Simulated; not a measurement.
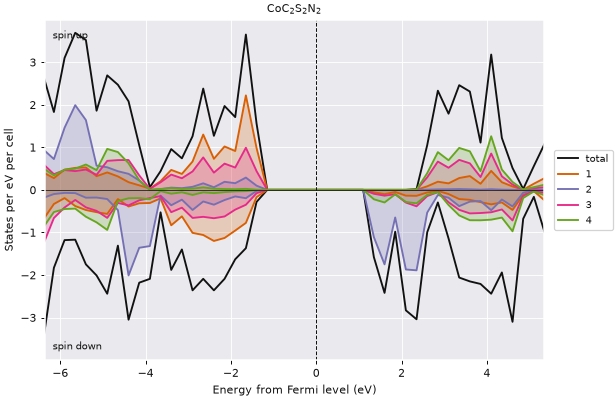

Density of states. Energies are counted from the Fermi level. The partial curves are projected on Löwdin-orthogonalised atomic shells. Spin-down states are drawn negative.

System: CoC2S2N2, space group P1 (No. 1), 7 atoms in the cell, a distorted cell.

Method: DFT with r2SCAN, PAW plane waves, Ueff = 4 eV on Co d, spin-polarised, 5×4×3 k mesh, 500 eV cutoff.

**Assign each number in the legend. The candidates: C 2p, Co 3d, N 2p, S 3p.**

1 is S 3p; 2 is Co 3d; 3 is N 2p; 4 is C 2p.

**Is there a gap at the Fermi level, and how wide?**

There is a gap; over the k points computed it is 2.68 eV.

Gaps of Fe, Co and Ni magnets come out somewhat low on these PAW datasets. The cell is at 7 GPa in this functional.

Run time: the run behind this (7 atoms in its input) needed 5.6 min of wall time on one thread (processor not recorded). The program was a development build.
